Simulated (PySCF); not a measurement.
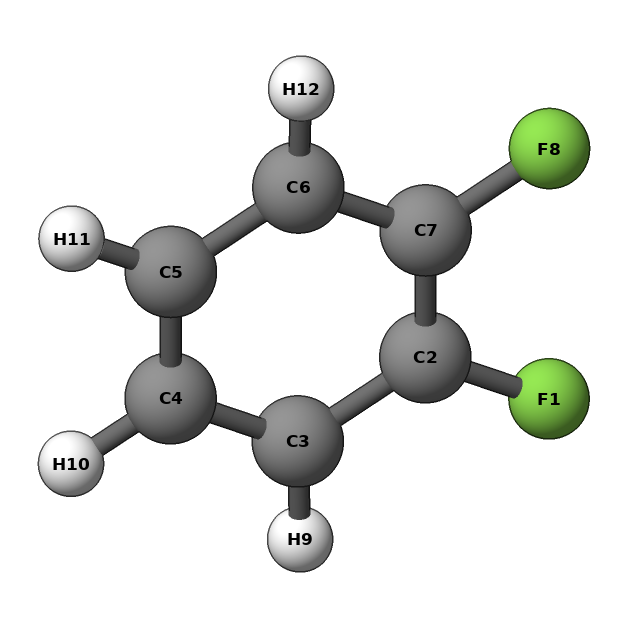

The geometry was computed by an optimisation with GFN2-xTB. No frequency run is at hand to confirm it as a minimum. Level of theory: GIAO PBE0/pcSseg-1 NMR shielding, non-relativistic, gas phase (PySCF 2.14.0). Principal shieldings σ11 ≤ σ22 ≤ σ33, span Ω = σ33 − σ11, skew κ = 3(σiso − σ22)/Ω.

Give the shielding tensors of the F atoms.

```
  atom    σ11    σ22    σ33   σiso      Ω     κ
F1, F8  240.5  291.9  410.7  314.4  170.2  0.40
```

Shieldings and span in ppm.

Time and hardware: the PBE0/pcSseg-1 NMR shielding run behind this (12 atoms in its input) took 16 s of wall time on one thread (processor not recorded).
